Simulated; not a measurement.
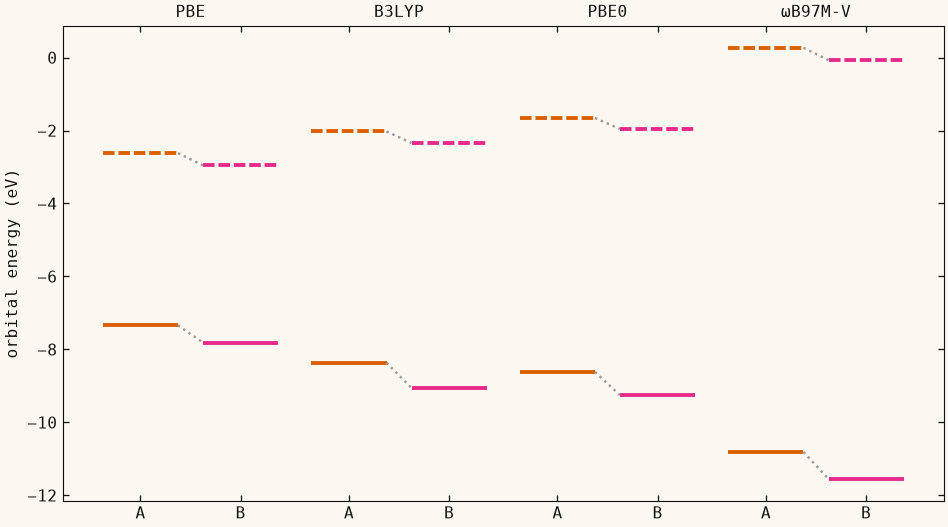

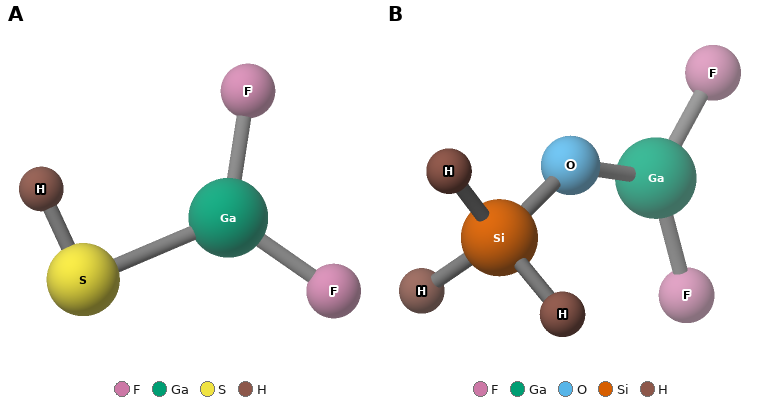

One change: A, GaHSF₂ (SMILES [F][Ga]([F])[SH]), becomes B, GaSiH₃OF₂ (SMILES [F][Ga]([F])[O][SiH3]). SH on Ga is replaced by SiH₃O (bound through O). HOMO (solid) and LUMO (dashed) computed in def2-TZVPP at PBE0-D4/def2-TZVP geometries, both minima by their frequencies, gas phase. Empty levels above zero depend strongly on the basis.

**What does the change do to HOMO and LUMO?**

PBE: the HOMO falls by 0.47 eV, the LUMO falls by 0.34 eV, and the separation goes from 4.72 to 4.86 eV. B3LYP: the HOMO falls by 0.69 eV, the LUMO falls by 0.32 eV, and the separation goes from 6.34 to 6.72 eV. PBE0: the HOMO falls by 0.64 eV, the LUMO falls by 0.30 eV, and the separation goes from 6.96 to 7.30 eV. ωB97M-V: the HOMO falls by 0.74 eV, the LUMO falls by 0.33 eV, and the separation goes from 11.08 to 11.48 eV.

**Do the functionals agree on the effect?**

They agree on the direction for both levels; the HOMO shift lies between −0.74 and −0.47 eV and the LUMO shift between −0.34 and −0.30 eV, while the separations themselves differ by up to 6.6 eV between functionals.

Note: one conformer of each flexible molecule.
